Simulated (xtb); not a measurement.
# Energy and gradient calculation of B2SiNH7O (charge +1)

The run: energy and gradient calculation of B2SiNH7O, charge +1, multiplicity 2. Method and program: GFN2-xTB (xtb 6.7.1).

The geometry is that of the parent species in another charge or spin state. The geometry comes from this level: GFN2-xTB.

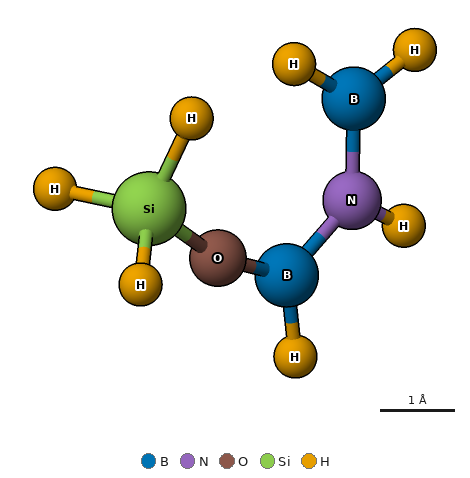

Fig. 1: The input geometry (ball-and-stick view, seen at a tilt).

**Key numbers**

| quantity | value |
| --- | --- |
| outcome | converged |
| electrons treated | 27 |
| total energy | −14.426197 hartree |
| dispersion energy | −0.005255 hartree |
| basis functions | 33 |
| largest force | 0.985 eV/Å |
| hardware | 1 thread of Intel Xeon @ 2.50GHz (Skylake/Cascade Lake), 64 GiB of memory available, shared host |
| peak memory | 0.069 GiB |

**Input file (mol.xyz)**
```
12

B     -1.519380    -0.312780     1.224400
N     -0.881470    -1.305880     0.468330
B      0.266300    -1.212780    -0.391250
O      0.867760    -0.072880    -0.668360
Si     1.254920     1.480530    -0.801570
H     -2.464290    -0.600600     1.856810
H     -1.097880     0.777830     1.220920
H     -1.267870    -2.236930     0.535680
H      0.685670    -2.206710    -0.875290
H      0.140040     2.373440    -0.477250
H      2.379610     1.674320     0.114220
H      1.636580     1.642430    -2.206610
```

Launched with:
```bash
xtb mol.xyz -c 1 --uhf 1 --gfn 2 --json --grad > run.log
```

**The program's output**
```
* xtb version 6.7.1
   ID    Z sym.   atoms
    1    5 B      1, 3
    2    7 N      2
    3    8 O      4
    4   14 Si     5
    5    1 H      6-12

           -------------------------------------------------
          |                Calculation Setup                |
           -------------------------------------------------

          program call               : xtb mol.xyz -c 1 --uhf 1 --gfn 2 --json --grad
          coordinate file            : mol.xyz
          omp threads                :                     1

           -------------------------------------------------
          |                 G F N 2 - x T B                 |
           -------------------------------------------------

      * Hamiltonian:
        H0-scaling (s, p, d)           1.850000    2.230000    2.230000
        zeta-weighting                 0.500000
      * Dispersion:
        s8                             2.700000
        a1                             0.520000
        a2                             5.000000
        s9                             5.000000
      * Repulsion:
        kExp                           1.500000    1.000000
        rExp                           1.000000
      * Coulomb:
        alpha                          2.000000
        third order                    shell-resolved
        anisotropic                    true
        a3                             3.000000
        a5                             4.000000
        cn-shift                       1.200000
        cn-exp                         4.000000
        max-rad                        5.000000

          ...................................................
          :                      SETUP                      :
          :.................................................:
          :  # basis functions                  33          :
          :  # atomic orbitals                  32          :
          :  # shells                           18          :
          :  # electrons                        27          :
          :  max. iterations                   250          :
          :  Hamiltonian                  GFN2-xTB          :
          :  restarted?                      false          :
          :  GBSA solvation                  false          :
          :  PC potential                    false          :
          :  electronic temp.          300.0000000     K    :
          :  accuracy                    1.0000000          :
          :  -> integral cutoff          0.2500000E+02      :
          :  -> integral neglect         0.1000000E-07      :
          :  -> SCF convergence          0.1000000E-05 Eh   :
          :  -> wf. convergence          0.1000000E-03 e    :
          :  Broyden damping             0.4000000          :
          :  net charge                          1          :
          :  unpaired electrons                  1          :
          ...................................................

 iter      E             dE          RMSdq      gap      omega  full diag
   1    -14.4287469 -0.144287E+02  0.994E+00    4.83       0.0  T
   2    -14.5401867 -0.111440E+00  0.623E+00    3.89       1.0  T
   3    -14.3000943  0.240092E+00  0.335E+00    3.27       1.0  T
   4    -14.4794469 -0.179353E+00  0.282E+00    3.81       1.0  T
   5    -14.5007264 -0.212795E-01  0.273E+00    3.56       1.0  T
   6    -14.5711033 -0.703769E-01  0.108E+00    4.18       1.0  T
   7    -14.5625707  0.853255E-02  0.108E+00    4.30       1.0  T
   8    -14.5741235 -0.115528E-01  0.593E-01    4.22       1.0  T
   9    -14.5750128 -0.889328E-03  0.333E-01    4.24       1.0  T
  10    -14.5764465 -0.143369E-02  0.173E-01    4.27       1.0  T
  11    -14.5764169  0.296361E-04  0.134E-01    4.26       1.0  T
  12    -14.5764352 -0.183448E-04  0.108E-01    4.26       1.0  T
  13    -14.5765021 -0.668801E-04  0.443E-02    4.27       1.0  T
  14    -14.5765015  0.630503E-06  0.258E-02    4.27       1.1  T
  15    -14.5765033 -0.184039E-05  0.147E-02    4.27       2.0  T
  16    -14.5765047 -0.135492E-05  0.594E-03    4.27       4.9  T
  17    -14.5765048 -0.166347E-06  0.117E-03    4.27      24.6  T
  18    -14.5765049 -0.280508E-08  0.779E-04    4.27      37.1  T
  19    -14.5765049 -0.171548E-08  0.126E-04    4.27     228.9  T

   *** convergence criteria satisfied after 19 iterations ***

         #    Occupation            Energy/Eh            Energy/eV
      -------------------------------------------------------------
         1        2.0000           -0.9591807             -26.1006
       ...           ...                  ...                  ...
         8        2.0000           -0.6773718             -18.4322
         9        2.0000           -0.6483430             -17.6423
        10        2.0000           -0.6295847             -17.1319
        11        2.0000           -0.6097850             -16.5931
        12        2.0000           -0.6024317             -16.3930
        13        1.9617           -0.5932885             -16.1442
        14        1.0383           -0.5871665             -15.9776 (HOMO)
        15                         -0.4302409             -11.7075 (LUMO)
        16                         -0.3657533              -9.9527
        17                         -0.3606502              -9.8138
        18                         -0.3499753              -9.5233
        19                         -0.3342806              -9.0962
       ...                                ...                  ...
        32                          0.7160567              19.4849
      -------------------------------------------------------------
                  HL-Gap            0.1569255 Eh            4.2702 eV
             Fermi-level           -0.5494656 Eh          -14.9517 eV

 SCC (total)                   0 d,  0 h,  0 min,  0.010 sec
 SCC setup                      ...        0 min,  0.000 sec (  0.923%)
 Dispersion                     ...        0 min,  0.000 sec (  0.511%)
 classical contributions        ...        0 min,  0.000 sec (  0.189%)
 integral evaluation            ...        0 min,  0.001 sec ( 10.605%)
 iterations                     ...        0 min,  0.006 sec ( 61.145%)
 molecular gradient             ...        0 min,  0.003 sec ( 25.264%)
 printout                       ...        0 min,  0.000 sec (  1.259%)

         :::::::::::::::::::::::::::::::::::::::::::::::::::::
         ::                     SUMMARY                     ::
         :::::::::::::::::::::::::::::::::::::::::::::::::::::
         :: total energy             -14.426197018384 Eh    ::
         :: gradient norm              0.039168914985 Eh/a0 ::
         :: HOMO-LUMO gap              4.270160983270 eV    ::
         ::.................................................::
         :: SCC energy               -14.576496169110 Eh    ::
         :: -> isotropic ES            0.143295565407 Eh    ::
         :: -> anisotropic ES         -0.004677717118 Eh    ::
         :: -> anisotropic XC          0.002472493859 Eh    ::
         :: -> dispersion             -0.005255149723 Eh    ::
         :: repulsion energy           0.150299150726 Eh    ::
         :: add. restraining           0.000000000000 Eh    ::
         :: total charge               1.000000000000 e     ::
         :::::::::::::::::::::::::::::::::::::::::::::::::::::

           -------------------------------------------------
          |                Property Printout                |
           -------------------------------------------------

    * Orbital Energies and Occupations

         #    Occupation            Energy/Eh            Energy/eV
      -------------------------------------------------------------
         1        2.0000           -0.9591807             -26.1006
         2        2.0000           -0.8471187             -23.0513
         3        2.0000           -0.7878402             -21.4382
         4        2.0000           -0.7348248             -19.9956
         5        2.0000           -0.7203184             -19.6009
         6        2.0000           -0.7083373             -19.2748
         7        2.0000           -0.7043898             -19.1674
         8        2.0000           -0.6773718             -18.4322
         9        2.0000           -0.6483430             -17.6423
        10        2.0000           -0.6295847             -17.1319
        11        2.0000           -0.6097850             -16.5931
        12        2.0000           -0.6024317             -16.3930
        13        1.9617           -0.5932885             -16.1442
        14        1.0383           -0.5871665             -15.9776 (HOMO)
        15                         -0.4302409             -11.7075 (LUMO)
        16                         -0.3657533              -9.9527
        17                         -0.3606502              -9.8138
        18                         -0.3499753              -9.5233
        19                         -0.3342806              -9.0962
        20                         -0.2088309              -5.6826
        21                         -0.1794129              -4.8821
        22                         -0.0827721              -2.2523
        23                          0.0461855               1.2568
        24                          0.1029158               2.8005
        25                          0.1697063               4.6179
       ...                                ...                  ...
        32                          0.7160567              19.4849
      -------------------------------------------------------------
                  HL-Gap            0.1569255 Eh            4.2702 eV
             Fermi-level           -0.5494656 Eh          -14.9517 eV

     #   Z          covCN         q      C6AA      α(0)
     1   5 B        2.721     0.239    17.841     7.079
     2   7 N        2.540    -0.234    26.149     7.594
     3   5 B        2.582     0.361    16.844     6.992
     4   8 O        1.558    -0.299    19.047     5.888
     5  14 Si       3.540     0.531    98.507    19.132
     6   1 H        0.938     0.061     2.180     2.308
     7   1 H        0.939     0.004     2.983     2.700
     8   1 H        0.860     0.226     0.985     1.554
     9   1 H        0.935     0.020     2.733     2.585
    10   1 H        0.918     0.046     2.376     2.411
    11   1 H        0.918    -0.005     3.149     2.776
    12   1 H        0.918     0.049     2.330     2.387

 Mol. C6AA /au·bohr⁶  :       1453.400100
 Mol. C8AA /au·bohr⁸  :      46447.322404
 Mol. α(0) /au        :         63.406714

Wiberg/Mayer (AO) data.
largest (>0.10) Wiberg bond orders for each atom

 ---------------------------------------------------------------------------
     #   Z sym  total        # sym  WBO       # sym  WBO       # sym  WBO
 ---------------------------------------------------------------------------
     1   5 B    3.330 --     2 N    1.395     7 H    0.895     6 H    0.823
     2   7 N    3.537 --     1 B    1.395     3 B    1.098     8 H    0.915
     3   5 B    3.370 --     4 O    1.255     2 N    1.098     9 H    0.858
     4   8 O    2.565 --     3 B    1.255     5 Si   1.089
     5  14 Si   3.695 --     4 O    1.089    11 H    0.879    12 H    0.774
                            10 H    0.767
     6   1 H    0.949 --     1 B    0.823
     7   1 H    0.991 --     1 B    0.895
     8   1 H    0.947 --     2 N    0.915
     9   1 H    0.988 --     3 B    0.858
    10   1 H    0.972 --     5 Si   0.767
    11   1 H    0.974 --     5 Si   0.879
    12   1 H    0.943 --     5 Si   0.774
 ---------------------------------------------------------------------------

Topologies differ in total number of bonds
Writing topology from bond orders to xtbtopo.mol

molecular dipole:
                 x           y           z       tot (Debye)
 q only:       -0.013       0.376      -0.176
   full:       -0.101       0.197      -0.243       0.837
molecular quadrupole (traceless):
                xx          xy          yy          xz          yz          zz
 q only:       -0.610       8.346       5.199      -7.397      -5.088      -4.589
  q+dip:       -0.799       7.958       5.081      -7.748      -5.012      -4.282
   full:       -1.008       8.389       4.919      -6.491      -5.962      -3.911

           -------------------------------------------------
          | TOTAL ENERGY              -14.426197018384 Eh   |
          | GRADIENT NORM               0.039168914985 Eh/α |
          | HOMO-LUMO GAP               4.270160983270 eV   |
           -------------------------------------------------

------------------------------------------------------------------------
------------------------------------------------------------------------
 total:
 *  cpu-time:     0 d,  0 h,  0 min,  0.021 sec
 * ratio c/w:     1.000 speedup
 SCF:
 *  cpu-time:     0 d,  0 h,  0 min,  0.010 sec
 * ratio c/w:     1.000 speedup
```

**Standard error**
```
normal termination of xtb
```

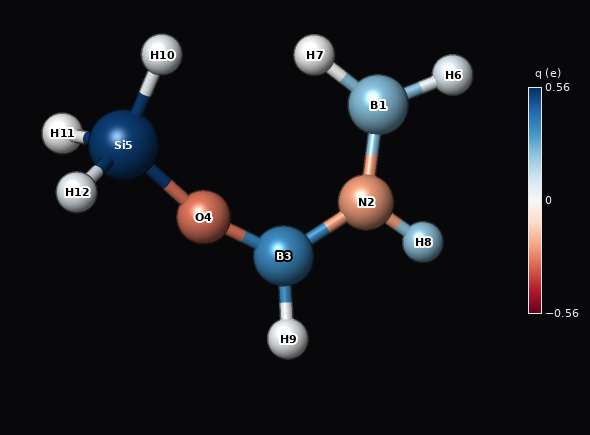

Fig. 2: Mulliken charges, as the colour of each atom (ball-and-stick view, seen at a tilt; atoms are numbered from 1 in the order of the input). By element: B +0.24 to +0.36, N −0.23, O −0.30, Si +0.53 and H −0.01 to +0.23 e.
